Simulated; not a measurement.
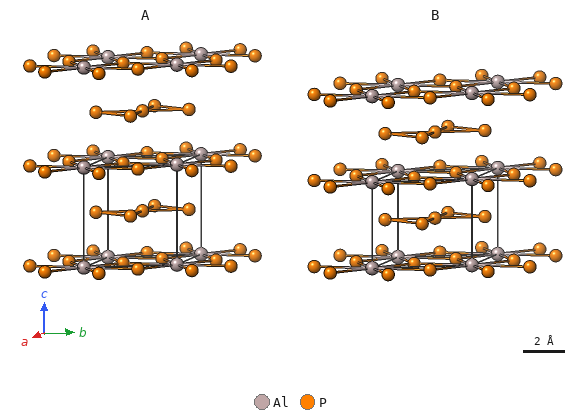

Two geometries of solid AlP5 (a generated structure, set up in P6/mmm), drawn at one scale. One is the start of a relaxation, the other its converged end. The picture is a ball-and-stick view of the cell of the calculation, repeated 1 × 1 × 2 with one cell outlined, seen slightly off an axis.

Level of theory: DFT PBE, scalar-relativistic, plane waves, PAW. Set-up: plane-wave cutoff 420 eV; k-point mesh 12 × 12 × 10; occupations gaussian; smearing width 0.1 eV; no spin polarisation; cell and atoms relaxed; force threshold 0.01 eV/Å; at most 80 steps.

**Which geometry has the lower energy?**

Structure A is the relaxed one. The atoms keep their places relative to the cell (all moves are under 0.005 Å). The drawn cell changes as follows: a = b 5.110 → 4.764 Å (−6.8 %), c 4.271 → 4.963 Å (+16.2 %); the volume changes by +1.0 %. Among the contacts that change: Al–P 2.950 → 2.751 Å, P–P 2.555 → 2.382 Å. The space group stays P6/mmm (No. 191). Over 10 accepted moves (13 points after the start) the energy falls by 49.4 meV per atom. All forces vanish by symmetry, so only the cell relaxes. Pressure: 0.51 GPa at the start and −0.01 GPa at the end. The line search rejected the trial step at point 4 of the run, counted from 0. The SCF was repeated twice at an unchanged geometry on a basis and grid sized afresh for the cell, which shifted the energy by 2.4 meV per atom at most.

Cost: the PBE cell relaxation behind this (6 atoms in its input) took 9.4 min on one thread of Intel Xeon at 2.5 GHz (Skylake/Cascade Lake), with a peak memory of 0.5 GiB. Launch command: `dft run input.yaml --threads 1 --pin off --max-ram 2560MiB --backend cpu --events-out ev --progress --plain --runs-dir out`. The host was shared, and the program was a development build.
